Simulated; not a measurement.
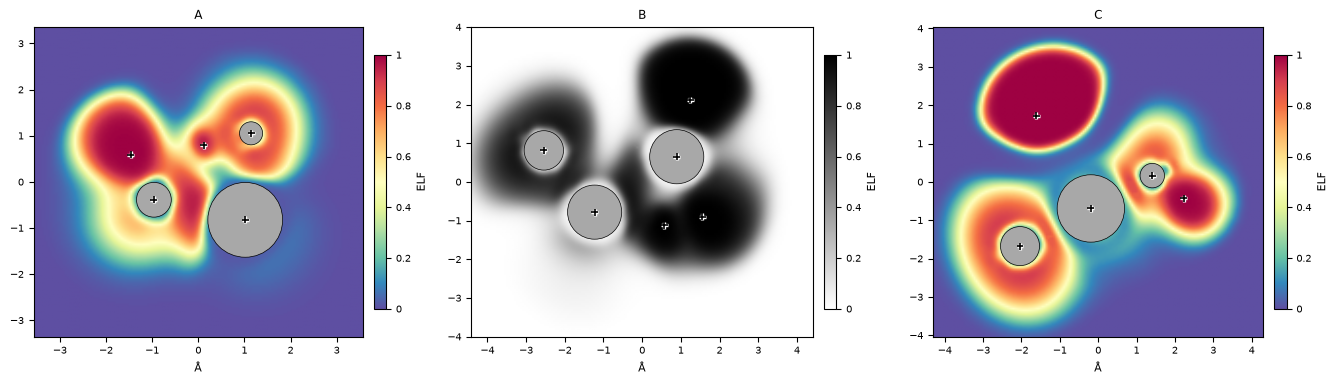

The ELF of 3 systems, each on a plane through atoms (crosses mark nuclei in the plane; grey discs cover the cores).

Computed with RKS PBE0-D4/def2-TZVPP.

System 1: Cl2HSi···SiH4···H, the plane of atoms H6, Si2 and H10. A transition-state structure; geometry: PBE0-D4/def2-TZVP.

```yaml
atoms:
  - { symbol: Si, position_ang: [-0.5669, 0.8872, -0.6784] }
  - { symbol: Si, position_ang: [0.7489, -0.9833, 0.4729] }
  - { symbol: Cl, position_ang: [-0.1596, 0.2566, -2.6037] }
  - { symbol: Cl, position_ang: [-2.6083, 0.8854, -0.4598] }
  - { symbol: H, position_ang: [-0.0819, 2.2856, -0.6132] }
  - { symbol: H, position_ang: [0.1735, -0.1307, 1.8039] }
  - { symbol: H, position_ang: [-0.2333, 0.4155, 1.0580] }
  - { symbol: H, position_ang: [1.7540, 0.1191, 0.4557] }
  - { symbol: H, position_ang: [-0.6173, -1.5730, 0.5083] }
  - { symbol: H, position_ang: [1.5909, -2.1623, 0.0562] }
```

System 2: ClH2NZn···H2, the plane of atoms Zn1, N5 and H6. The product side of a reaction path; geometry: PBE0-D4/def2-TZVP.

```yaml
atoms:
  - { symbol: Zn, position_ang: [0.3993, -0.6383, -0.6513] }
  - { symbol: H, position_ang: [-1.5224, -0.8278, 1.3841] }
  - { symbol: Cl, position_ang: [0.0978, -2.6842, -0.9955] }
  - { symbol: H, position_ang: [-1.5237, -0.0899, 1.2564] }
  - { symbol: N, position_ang: [0.5617, 1.1572, -0.4314] }
  - { symbol: H, position_ang: [1.1935, 1.6241, -1.0681] }
  - { symbol: H, position_ang: [0.7937, 1.4590, 0.5058] }
```

System 3: CH4AlF3, the plane of atoms Al1, C2 and H9. A transition-state structure; geometry: PBE0-D4/def2-TZVP.

```xyz
9

Al   -0.6989   -0.2282   -0.7814
C     0.8025   -0.1826    0.5799
F    -0.2585    0.0373   -2.3413
F    -1.9137   -1.2890   -0.4713
H    -0.2449    1.0238    0.5089
F    -1.1055    1.4189    0.0279
H     1.7134   -0.2543   -0.0200
H     0.6658   -1.1026    1.1544
H     1.0399    0.5766    1.3429
```

**Match each panel to its system.**

Panel A is system 3, CH4AlF3: the plane holds Al, C, H and F. C–Al (2.03 Å): the ELF peaks at about 0.95 between the atoms, as expected for a shared but strongly polarised pair. Panel B is system 1, Cl2HSi···SiH4···H: the plane holds Si, Cl and H. H6···H7 (1.01 Å): the ELF is about 0.95 at the midpoint. Panel C is system 2, ClH2NZn···H2: the plane holds Zn, H, Cl and N. Zn–N (1.82 Å): the ELF peaks at about 0.85 in the valence shell of N, 0.7 Å from its nucleus, and is about 0.30 at the midpoint.

Timing: 3 timed runs behind this (PBE0-D4/def2-TZVPP; inputs of 7 to 10 atoms) took 1.4 to 6.5 s of wall time each, on 4 threads of various Arm Neoverse processors. Launch command: `dft run in.yaml --threads 4 --pin off --events-out ev --progress --plain --max-ram 9574MiB`. The hosts were shared, and the program was a development build.
